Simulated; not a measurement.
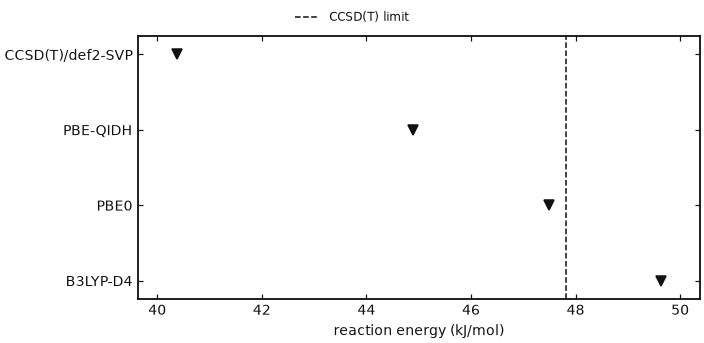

Electronic reaction energy of CH₃F₃Ge ([CH3][Ge]([F])([F])[F]) + CH₅ClGeS (C[S][GeH2][Cl]) → GeClF₃ ([F][Ge]([F])([F])[Cl]) + C₂H₈GeS (C[S][GeH2][CH3]) (SMILES in brackets) at several levels (functionals in def2-TZVPP unless a basis is named), isolated molecules at PBE0-D4 triple-zeta geometries, minima by their frequencies, no zero-point or thermal terms. The line is frozen-core CCSD(T) at the basis limit (MP2 extrapolated from triple and quadruple zeta, plus CCSD(T) less MP2 in a smaller set). PBE-QIDH holds a correlation term that converges slowly with the basis, so part of the distance to the limit is basis error. No dispersion term is added to PBE-QIDH and PBE0. The distance of CCSD(T)/def2-SVP to the limit includes basis error. The limit lies 6.2 kJ/mol from CCSD(T)/def2-TZVPP, so the line itself is uncertain by a part of that.

Q: What range do the values span, the line included?

A: From 40.4 kJ/mol (CCSD(T)/def2-SVP) to 49.6 kJ/mol (B3LYP-D4).

Q: What do zero-point energy and temperature add?

A: Zero-point change −0.8 kJ/mol; at 298.15 K and 1 bar the CCSD(T) limit plus thermal terms gives an enthalpy of reaction of 46.8 and a free energy of 47.7 kJ/mol (harmonic PBE0-D4 modes, ideal gas).

Note: no scalar relativity up to krypton; outer-core shells are correlated without core-valence functions, which makes the correlated values less sure; one conformer of each flexible molecule.
